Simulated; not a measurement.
## Run report: InH3Cl2O, molecular dynamics (part 1 of 5)

InH3Cl2O, computed with RHF/def2-SVP.

It belongs to a series of runs on one base structure; here: dynamics from the highest image of the converged band.

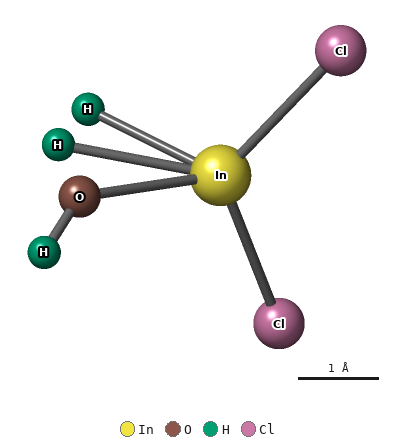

**Figure 1.** The input geometry (ball-and-stick view, seen at a tilt). Sticks mark near contacts. Bond lengths as drawn: Cl–In 2.33 to 2.34 Å, H–In 2.03 to 2.08 Å, H–O 0.95 Å and In–O 2.09 Å.

Summary

```json
{"quantity": "outcome", "value": "finished"}
{"quantity": "mean temperature over the second half", "value": "1539 K"}
{"quantity": "trajectory", "value": "200 steps, 100 fs"}
{"quantity": "ensemble", "value": "nve"}
{"quantity": "temperature in the input", "value": "300.0 K"}
{"quantity": "time step", "value": "0.5 fs"}
{"quantity": "potential energy (last step)", "value": "−32233.0916 eV"}
{"quantity": "mean-field energy (last step)", "value": "−32233.0916 eV"}
{"quantity": "largest force (length of the vector) (last step)", "value": "1.535 eV/Å"}
{"quantity": "hardware", "value": "1 thread of Arm Neoverse V1, 24 GiB of memory available, shared host"}
{"quantity": "wall time", "value": "7.9 min"}
{"quantity": "peak memory", "value": "0.19 GiB"}
```

Notes

So short a trajectory is not equilibrated.

Input file
```yaml
crystal:
  periodic: [false, false, false]
  atoms:
    - { symbol: In, position_ang: [0.049463, 0.267648, -0.085204] }
    - { symbol: O, position_ang: [-0.026165, 0.102714, 1.995738] }
    - { symbol: H, position_ang: [-0.558726, -0.336214, 2.644742] }
    - { symbol: Cl, position_ang: [2.003026, -0.459246, -1.133246] }
    - { symbol: Cl, position_ang: [-2.014667, 0.164219, -1.177732] }
    - { symbol: H, position_ang: [0.287863, 1.989346, 0.958632] }
    - { symbol: H, position_ang: [0.125904, 1.355335, 1.680869] }
basis:
  gaussian: { orbitals: def2-SVP }
hamiltonian:
  xc: hf
md:
  timestep: 0.5
  n_steps: 200
  ensemble: nve
  temperature: 300.0
  initial_velocities: maxwell_boltzmann
  seed: 3683
```

Launched with:
```bash
dft run input.yaml --threads 1 --pin off --max-ram 2048MiB --backend cpu --events-out ev --progress --plain --runs-dir out
```

Log
```
Engine: dft, aarch64-unknown-linux-gnu
Functional definition: HF
  exchange = exact_x
  correlation = 0
1005 factors; integrals over basis functions are off by at most 3.8e-4 eV
mean field evaluation 1: about -32229.2777 eV, gradient 3.6e1 eV
mean field evaluation 2: about -32229.2834 eV, gradient 3.6e1 eV
mean field evaluation 4: about -32232.1954 eV, gradient 2.6e0 eV
mean field evaluation 8: about -32232.2200 eV, gradient 1.9e-4 eV
mean field -32232.21997305 eV, -1184.5122362261 hartree, gradient 1.0e-5 eV, S^2 0.000000; 0 other end points of the search recorded, 0 dependent functions left out
the calculation of the forces begins
reference -32232.21997305 eV, -1184.5122362261 hartree; 33, 33 occupied and 58, 58 virtual orbitals, 1005 factors
md step     0: t =     0.00 fs  T =   300.0 K  F+E_penalty+E_count = -32232.21997305 eV  E_kin = 0.193890 eV  conserved = -32232.02608305 eV  (29 SCF iters)
these checks for a lower state are left out or cut short: starts, cluster_reference, orbital_swaps, neighbouring_geometries, increment
1005 factors; integrals over basis functions are off by at most 3.8e-4 eV
mean field evaluation 16: about -32232.2132 eV, gradient 2.7e-4 eV
mean field -32232.21317425 eV, -1184.5119863749 hartree, gradient 1.1e-5 eV, S^2 0.000000; 0 other end points of the search recorded, 0 dependent functions left out
the calculation of the forces begins
reference -32232.21317425 eV, -1184.5119863749 hartree; 33, 33 occupied and 58, 58 virtual orbitals, 1005 factors
md step     1: t =     0.50 fs  T =   289.8 K  F+E_penalty+E_count = -32232.21317425 eV  E_kin = 0.187307 eV  conserved = -32232.02586684 eV  (28 SCF iters)
[... from here on the SCF iterations and repeated set-up lines of each step are left out, up to the last step ...]
md step     2: t =     1.00 fs  T =   265.7 K  F+E_penalty+E_count = -32232.19691865 eV  E_kin = 0.171711 eV  conserved = -32232.02520723 eV  (28 SCF iters)
md step     3: t =     1.50 fs  T =   242.6 K  F+E_penalty+E_count = -32232.18131436 eV  E_kin = 0.156777 eV  conserved = -32232.02453735 eV  (29 SCF iters)
md step     4: t =     2.00 fs  T =   235.2 K  F+E_penalty+E_count = -32232.17639642 eV  E_kin = 0.152004 eV  conserved = -32232.02439276 eV  (28 SCF iters)
md step     5: t =     2.50 fs  T =   246.7 K  F+E_penalty+E_count = -32232.18434208 eV  E_kin = 0.159468 eV  conserved = -32232.02487414 eV  (28 SCF iters)
md step     6: t =     3.00 fs  T =   266.9 K  F+E_penalty+E_count = -32232.19801819 eV  E_kin = 0.172480 eV  conserved = -32232.02553772 eV  (28 SCF iters)
md step     7: t =     3.50 fs  T =   280.8 K  F+E_penalty+E_count = -32232.20737777 eV  E_kin = 0.181512 eV  conserved = -32232.02586535 eV  (28 SCF iters)
md step     8: t =     4.00 fs  T =   280.8 K  F+E_penalty+E_count = -32232.20718478 eV  E_kin = 0.181494 eV  conserved = -32232.02569082 eV  (27 SCF iters)
md step     9: t =     4.50 fs  T =   270.2 K  F+E_penalty+E_count = -32232.19981419 eV  E_kin = 0.174624 eV  conserved = -32232.02518972 eV  (27 SCF iters)
md step    10: t =     5.00 fs  T =   260.3 K  F+E_penalty+E_count = -32232.19286297 eV  E_kin = 0.168213 eV  conserved = -32232.02464970 eV  (28 SCF iters)
md step    11: t =     5.50 fs  T =   263.8 K  F+E_penalty+E_count = -32232.19478032 eV  E_kin = 0.170474 eV  conserved = -32232.02430679 eV  (28 SCF iters)
md step    12: t =     6.00 fs  T =   289.0 K  F+E_penalty+E_count = -32232.21109956 eV  E_kin = 0.186797 eV  conserved = -32232.02430251 eV  (28 SCF iters)
md step    13: t =     6.50 fs  T =   336.5 K  F+E_penalty+E_count = -32232.24214860 eV  E_kin = 0.217461 eV  conserved = -32232.02468753 eV  (28 SCF iters)
md step    14: t =     7.00 fs  T =   397.5 K  F+E_penalty+E_count = -32232.28233586 eV  E_kin = 0.256933 eV  conserved = -32232.02540319 eV  (28 SCF iters)
md step    15: t =     7.50 fs  T =   456.6 K  F+E_penalty+E_count = -32232.32131859 eV  E_kin = 0.295094 eV  conserved = -32232.02622475 eV  (27 SCF iters)
md step    16: t =     8.00 fs  T =   496.8 K  F+E_penalty+E_count = -32232.34778006 eV  E_kin = 0.321050 eV  conserved = -32232.02673032 eV  (27 SCF iters)
md step    17: t =     8.50 fs  T =   509.9 K  F+E_penalty+E_count = -32232.35596211 eV  E_kin = 0.329517 eV  conserved = -32232.02644466 eV  (27 SCF iters)
md step    18: t =     9.00 fs  T =   506.1 K  F+E_penalty+E_count = -32232.35235163 eV  E_kin = 0.327074 eV  conserved = -32232.02527780 eV  (28 SCF iters)
md step    19: t =     9.50 fs  T =   513.8 K  F+E_penalty+E_count = -32232.35603356 eV  E_kin = 0.332082 eV  conserved = -32232.02395196 eV  (28 SCF iters)
md step    20: t =    10.00 fs  T =   562.7 K  F+E_penalty+E_count = -32232.38732446 eV  E_kin = 0.363684 eV  conserved = -32232.02364064 eV  (30 SCF iters)
md step    21: t =    10.50 fs  T =   659.1 K  F+E_penalty+E_count = -32232.45075994 eV  E_kin = 0.425995 eV  conserved = -32232.02476489 eV  (27 SCF iters)
md step    22: t =    11.00 fs  T =   778.1 K  F+E_penalty+E_count = -32232.52931892 eV  E_kin = 0.502879 eV  conserved = -32232.02644021 eV  (28 SCF iters)
md step    23: t =    11.50 fs  T =   881.7 K  F+E_penalty+E_count = -32232.59725395 eV  E_kin = 0.569815 eV  conserved = -32232.02743917 eV  (28 SCF iters)
md step    24: t =    12.00 fs  T =   945.4 K  F+E_penalty+E_count = -32232.63830572 eV  E_kin = 0.611009 eV  conserved = -32232.02729637 eV  (28 SCF iters)
md step    25: t =    12.50 fs  T =   970.2 K  F+E_penalty+E_count = -32232.65342384 eV  E_kin = 0.627068 eV  conserved = -32232.02635548 eV  (28 SCF iters)
md step    26: t =    13.00 fs  T =   976.4 K  F+E_penalty+E_count = -32232.65630249 eV  E_kin = 0.631078 eV  conserved = -32232.02522479 eV  (28 SCF iters)
md step    27: t =    13.50 fs  T =   989.9 K  F+E_penalty+E_count = -32232.66418147 eV  E_kin = 0.639786 eV  conserved = -32232.02439553 eV  (28 SCF iters)
md step    28: t =    14.00 fs  T =  1030.1 K  F+E_penalty+E_count = -32232.68992426 eV  E_kin = 0.665770 eV  conserved = -32232.02415444 eV  (28 SCF iters)
md step    29: t =    14.50 fs  T =  1102.6 K  F+E_penalty+E_count = -32232.73721781 eV  E_kin = 0.712607 eV  conserved = -32232.02461045 eV  (28 SCF iters)
md step    30: t =    15.00 fs  T =  1196.3 K  F+E_penalty+E_count = -32232.79883071 eV  E_kin = 0.773149 eV  conserved = -32232.02568135 eV  (28 SCF iters)
md step    31: t =    15.50 fs  T =  1286.1 K  F+E_penalty+E_count = -32232.85822618 eV  E_kin = 0.831222 eV  conserved = -32232.02700370 eV  (28 SCF iters)
md step    32: t =    16.00 fs  T =  1342.9 K  F+E_penalty+E_count = -32232.89575015 eV  E_kin = 0.867887 eV  conserved = -32232.02786304 eV  (27 SCF iters)
md step    33: t =    16.50 fs  T =  1349.9 K  F+E_penalty+E_count = -32232.89988503 eV  E_kin = 0.872451 eV  conserved = -32232.02743377 eV  (27 SCF iters)
md step    34: t =    17.00 fs  T =  1320.6 K  F+E_penalty+E_count = -32232.87910487 eV  E_kin = 0.853510 eV  conserved = -32232.02559475 eV  (28 SCF iters)
md step    35: t =    17.50 fs  T =  1297.3 K  F+E_penalty+E_count = -32232.86215198 eV  E_kin = 0.838455 eV  conserved = -32232.02369696 eV  (28 SCF iters)
md step    36: t =    18.00 fs  T =  1320.9 K  F+E_penalty+E_count = -32232.87728764 eV  E_kin = 0.853672 eV  conserved = -32232.02361592 eV  (28 SCF iters)
md step    37: t =    18.50 fs  T =  1392.8 K  F+E_penalty+E_count = -32232.92561324 eV  E_kin = 0.900168 eV  conserved = -32232.02544476 eV  (28 SCF iters)
md step    38: t =    19.00 fs  T =  1473.7 K  F+E_penalty+E_count = -32232.97981479 eV  E_kin = 0.952450 eV  conserved = -32232.02736513 eV  (28 SCF iters)
md step    39: t =    19.50 fs  T =  1519.6 K  F+E_penalty+E_count = -32233.01004365 eV  E_kin = 0.982135 eV  conserved = -32232.02790848 eV  (28 SCF iters)
md step    40: t =    20.00 fs  T =  1515.1 K  F+E_penalty+E_count = -32233.00628533 eV  E_kin = 0.979205 eV  conserved = -32232.02708074 eV  (27 SCF iters)
md step    41: t =    20.50 fs  T =  1476.2 K  F+E_penalty+E_count = -32232.97978214 eV  E_kin = 0.954096 eV  conserved = -32232.02568569 eV  (27 SCF iters)
md step    42: t =    21.00 fs  T =  1434.3 K  F+E_penalty+E_count = -32232.95148344 eV  E_kin = 0.926990 eV  conserved = -32232.02449325 eV  (30 SCF iters)
md step    43: t =    21.50 fs  T =  1417.2 K  F+E_penalty+E_count = -32232.93989216 eV  E_kin = 0.915937 eV  conserved = -32232.02395490 eV  (27 SCF iters)
md step    44: t =    22.00 fs  T =  1437.8 K  F+E_penalty+E_count = -32232.95346722 eV  E_kin = 0.929228 eV  conserved = -32232.02423887 eV  (27 SCF iters)
md step    45: t =    22.50 fs  T =  1489.1 K  F+E_penalty+E_count = -32232.98771114 eV  E_kin = 0.962436 eV  conserved = -32232.02527562 eV  (27 SCF iters)
md step    46: t =    23.00 fs  T =  1546.9 K  F+E_penalty+E_count = -32233.02648522 eV  E_kin = 0.999788 eV  conserved = -32232.02669685 eV  (28 SCF iters)
md step    47: t =    23.50 fs  T =  1579.1 K  F+E_penalty+E_count = -32233.04834157 eV  E_kin = 1.020589 eV  conserved = -32232.02775276 eV  (28 SCF iters)
md step    48: t =    24.00 fs  T =  1564.2 K  F+E_penalty+E_count = -32233.03847412 eV  E_kin = 1.010931 eV  conserved = -32232.02754327 eV  (28 SCF iters)
md step    49: t =    24.50 fs  T =  1510.0 K  F+E_penalty+E_count = -32233.00180246 eV  E_kin = 0.975920 eV  conserved = -32232.02588220 eV  (28 SCF iters)
md step    50: t =    25.00 fs  T =  1454.8 K  F+E_penalty+E_count = -32232.96427917 eV  E_kin = 0.940207 eV  conserved = -32232.02407196 eV  (27 SCF iters)
md step    51: t =    25.50 fs  T =  1437.8 K  F+E_penalty+E_count = -32232.95306971 eV  E_kin = 0.929233 eV  conserved = -32232.02383672 eV  (29 SCF iters)
md step    52: t =    26.00 fs  T =  1464.7 K  F+E_penalty+E_count = -32232.97188821 eV  E_kin = 0.946653 eV  conserved = -32232.02523560 eV  (28 SCF iters)
md step    53: t =    26.50 fs  T =  1505.5 K  F+E_penalty+E_count = -32232.99979083 eV  E_kin = 0.972974 eV  conserved = -32232.02681702 eV  (28 SCF iters)
md step    54: t =    27.00 fs  T =  1523.3 K  F+E_penalty+E_count = -32233.01195188 eV  E_kin = 0.984530 eV  conserved = -32232.02742209 eV  (28 SCF iters)
md step    55: t =    27.50 fs  T =  1502.0 K  F+E_penalty+E_count = -32232.99765087 eV  E_kin = 0.970727 eV  conserved = -32232.02692406 eV  (28 SCF iters)
md step    56: t =    28.00 fs  T =  1450.5 K  F+E_penalty+E_count = -32232.96327608 eV  E_kin = 0.937438 eV  conserved = -32232.02583793 eV  (27 SCF iters)
md step    57: t =    28.50 fs  T =  1392.8 K  F+E_penalty+E_count = -32232.92494147 eV  E_kin = 0.900151 eV  conserved = -32232.02479068 eV  (28 SCF iters)
md step    58: t =    29.00 fs  T =  1353.0 K  F+E_penalty+E_count = -32232.89868721 eV  E_kin = 0.874444 eV  conserved = -32232.02424351 eV  (29 SCF iters)
md step    59: t =    29.50 fs  T =  1343.9 K  F+E_penalty+E_count = -32232.89296110 eV  E_kin = 0.868541 eV  conserved = -32232.02442030 eV  (28 SCF iters)
md step    60: t =    30.00 fs  T =  1361.2 K  F+E_penalty+E_count = -32232.90498560 eV  E_kin = 0.879712 eV  conserved = -32232.02527311 eV  (28 SCF iters)
md step    61: t =    30.50 fs  T =  1385.3 K  F+E_penalty+E_count = -32232.92171229 eV  E_kin = 0.895294 eV  conserved = -32232.02641784 eV  (28 SCF iters)
md step    62: t =    31.00 fs  T =  1391.2 K  F+E_penalty+E_count = -32232.92624927 eV  E_kin = 0.899125 eV  conserved = -32232.02712405 eV  (29 SCF iters)
md step    63: t =    31.50 fs  T =  1365.3 K  F+E_penalty+E_count = -32232.90912772 eV  E_kin = 0.882404 eV  conserved = -32232.02672353 eV  (28 SCF iters)
md step    64: t =    32.00 fs  T =  1318.5 K  F+E_penalty+E_count = -32232.87759703 eV  E_kin = 0.852138 eV  conserved = -32232.02545937 eV  (36 SCF iters)
md step    65: t =    32.50 fs  T =  1278.8 K  F+E_penalty+E_count = -32232.85108983 eV  E_kin = 0.826491 eV  conserved = -32232.02459911 eV  (29 SCF iters)
md step    66: t =    33.00 fs  T =  1265.7 K  F+E_penalty+E_count = -32232.84290772 eV  E_kin = 0.818026 eV  conserved = -32232.02488206 eV  (29 SCF iters)
md step    67: t =    33.50 fs  T =  1274.7 K  F+E_penalty+E_count = -32232.84951041 eV  E_kin = 0.823853 eV  conserved = -32232.02565746 eV  (28 SCF iters)
md step    68: t =    34.00 fs  T =  1288.5 K  F+E_penalty+E_count = -32232.85892916 eV  E_kin = 0.832765 eV  conserved = -32232.02616377 eV  (27 SCF iters)
md step    69: t =    34.50 fs  T =  1293.4 K  F+E_penalty+E_count = -32232.86218619 eV  E_kin = 0.835895 eV  conserved = -32232.02629125 eV  (27 SCF iters)
md step    70: t =    35.00 fs  T =  1284.5 K  F+E_penalty+E_count = -32232.85625598 eV  E_kin = 0.830150 eV  conserved = -32232.02610574 eV  (29 SCF iters)
md step    71: t =    35.50 fs  T =  1265.4 K  F+E_penalty+E_count = -32232.84346323 eV  E_kin = 0.817814 eV  conserved = -32232.02564971 eV  (29 SCF iters)
md step    72: t =    36.00 fs  T =  1246.1 K  F+E_penalty+E_count = -32232.83049072 eV  E_kin = 0.805380 eV  conserved = -32232.02511051 eV  (29 SCF iters)
md step    73: t =    36.50 fs  T =  1238.6 K  F+E_penalty+E_count = -32232.82530354 eV  E_kin = 0.800498 eV  conserved = -32232.02480585 eV  (29 SCF iters)
md step    74: t =    37.00 fs  T =  1249.1 K  F+E_penalty+E_count = -32232.83230001 eV  E_kin = 0.807317 eV  conserved = -32232.02498261 eV  (29 SCF iters)
md step    75: t =    37.50 fs  T =  1273.5 K  F+E_penalty+E_count = -32232.84868266 eV  E_kin = 0.823068 eV  conserved = -32232.02561423 eV  (27 SCF iters)
md step    76: t =    38.00 fs  T =  1298.0 K  F+E_penalty+E_count = -32232.86517865 eV  E_kin = 0.838894 eV  conserved = -32232.02628505 eV  (28 SCF iters)
md step    77: t =    38.50 fs  T =  1309.4 K  F+E_penalty+E_count = -32232.87261129 eV  E_kin = 0.846269 eV  conserved = -32232.02634243 eV  (28 SCF iters)
md step    78: t =    39.00 fs  T =  1308.6 K  F+E_penalty+E_count = -32232.87132557 eV  E_kin = 0.845760 eV  conserved = -32232.02556580 eV  (28 SCF iters)
md step    79: t =    39.50 fs  T =  1312.9 K  F+E_penalty+E_count = -32232.87337874 eV  E_kin = 0.848545 eV  conserved = -32232.02483378 eV  (28 SCF iters)
md step    80: t =    40.00 fs  T =  1337.1 K  F+E_penalty+E_count = -32232.88942117 eV  E_kin = 0.864179 eV  conserved = -32232.02524216 eV  (28 SCF iters)
md step    81: t =    40.50 fs  T =  1373.1 K  F+E_penalty+E_count = -32232.91375045 eV  E_kin = 0.887416 eV  conserved = -32232.02633416 eV  (28 SCF iters)
md step    82: t =    41.00 fs  T =  1398.6 K  F+E_penalty+E_count = -32232.93064126 eV  E_kin = 0.903927 eV  conserved = -32232.02671471 eV  (27 SCF iters)
md step    83: t =    41.50 fs  T =  1404.2 K  F+E_penalty+E_count = -32232.93363923 eV  E_kin = 0.907528 eV  conserved = -32232.02611115 eV  (28 SCF iters)
md step    84: t =    42.00 fs  T =  1400.2 K  F+E_penalty+E_count = -32232.93031559 eV  E_kin = 0.904924 eV  conserved = -32232.02539157 eV  (28 SCF iters)
md step    85: t =    42.50 fs  T =  1401.2 K  F+E_penalty+E_count = -32232.93078758 eV  E_kin = 0.905619 eV  conserved = -32232.02516877 eV  (28 SCF iters)
md step    86: t =    43.00 fs  T =  1413.1 K  F+E_penalty+E_count = -32232.93858987 eV  E_kin = 0.913282 eV  conserved = -32232.02530750 eV  (28 SCF iters)
md step    87: t =    43.50 fs  T =  1433.2 K  F+E_penalty+E_count = -32232.95176835 eV  E_kin = 0.926279 eV  conserved = -32232.02548924 eV  (28 SCF iters)
md step    88: t =    44.00 fs  T =  1456.8 K  F+E_penalty+E_count = -32232.96718882 eV  E_kin = 0.941513 eV  conserved = -32232.02567577 eV  (27 SCF iters)
md step    89: t =    44.50 fs  T =  1478.3 K  F+E_penalty+E_count = -32232.98142191 eV  E_kin = 0.955427 eV  conserved = -32232.02599511 eV  (27 SCF iters)
md step    90: t =    45.00 fs  T =  1490.1 K  F+E_penalty+E_count = -32232.98943291 eV  E_kin = 0.963048 eV  conserved = -32232.02638518 eV  (58 SCF iters)
md step    91: t =    45.50 fs  T =  1484.8 K  F+E_penalty+E_count = -32232.98602329 eV  E_kin = 0.959602 eV  conserved = -32232.02642149 eV  (38 SCF iters)
md step    92: t =    46.00 fs  T =  1464.4 K  F+E_penalty+E_count = -32232.97212978 eV  E_kin = 0.946458 eV  conserved = -32232.02567168 eV  (38 SCF iters)
md step    93: t =    46.50 fs  T =  1447.7 K  F+E_penalty+E_count = -32232.96018822 eV  E_kin = 0.935637 eV  conserved = -32232.02455094 eV  (38 SCF iters)
md step    94: t =    47.00 fs  T =  1458.1 K  F+E_penalty+E_count = -32232.96682083 eV  E_kin = 0.942394 eV  conserved = -32232.02442668 eV  (37 SCF iters)
md step    95: t =    47.50 fs  T =  1497.0 K  F+E_penalty+E_count = -32232.99337626 eV  E_kin = 0.967527 eV  conserved = -32232.02584888 eV  (38 SCF iters)
md step    96: t =    48.00 fs  T =  1534.1 K  F+E_penalty+E_count = -32233.01892204 eV  E_kin = 0.991504 eV  conserved = -32232.02741839 eV  (38 SCF iters)
md step    97: t =    48.50 fs  T =  1535.7 K  F+E_penalty+E_count = -32233.02007226 eV  E_kin = 0.992518 eV  conserved = -32232.02755455 eV  (38 SCF iters)
md step    98: t =    49.00 fs  T =  1497.2 K  F+E_penalty+E_count = -32232.99392809 eV  E_kin = 0.967652 eV  conserved = -32232.02627649 eV  (38 SCF iters)
md step    99: t =    49.50 fs  T =  1445.0 K  F+E_penalty+E_count = -32232.95869923 eV  E_kin = 0.933890 eV  conserved = -32232.02480944 eV  (38 SCF iters)
md step   100: t =    50.00 fs  T =  1411.0 K  F+E_penalty+E_count = -32232.93615733 eV  E_kin = 0.911938 eV  conserved = -32232.02421930 eV  (39 SCF iters)
md step   101: t =    50.50 fs  T =  1409.5 K  F+E_penalty+E_count = -32232.93555359 eV  E_kin = 0.910938 eV  conserved = -32232.02461566 eV  (39 SCF iters)
md step   102: t =    51.00 fs  T =  1432.3 K  F+E_penalty+E_count = -32232.95114948 eV  E_kin = 0.925694 eV  conserved = -32232.02545538 eV  (38 SCF iters)
md step   103: t =    51.50 fs  T =  1459.9 K  F+E_penalty+E_count = -32232.96976594 eV  E_kin = 0.943505 eV  conserved = -32232.02626115 eV  (38 SCF iters)
md step   104: t =    52.00 fs  T =  1472.2 K  F+E_penalty+E_count = -32232.97833656 eV  E_kin = 0.951502 eV  conserved = -32232.02683465 eV  (38 SCF iters)
md step   105: t =    52.50 fs  T =  1455.9 K  F+E_penalty+E_count = -32232.96790255 eV  E_kin = 0.940942 eV  conserved = -32232.02696094 eV  (38 SCF iters)
md step   106: t =    53.00 fs  T =  1410.0 K  F+E_penalty+E_count = -32232.93752637 eV  E_kin = 0.911259 eV  conserved = -32232.02626756 eV  (38 SCF iters)
md step   107: t =    53.50 fs  T =  1353.2 K  F+E_penalty+E_count = -32232.89934624 eV  E_kin = 0.874576 eV  conserved = -32232.02477040 eV  (39 SCF iters)
md step   108: t =    54.00 fs  T =  1320.0 K  F+E_penalty+E_count = -32232.87671911 eV  E_kin = 0.853126 eV  conserved = -32232.02359354 eV  (40 SCF iters)
md step   109: t =    54.50 fs  T =  1334.9 K  F+E_penalty+E_count = -32232.88690249 eV  E_kin = 0.862759 eV  conserved = -32232.02414377 eV  (41 SCF iters)
md step   110: t =    55.00 fs  T =  1385.3 K  F+E_penalty+E_count = -32232.92143092 eV  E_kin = 0.895317 eV  conserved = -32232.02611437 eV  (39 SCF iters)
```
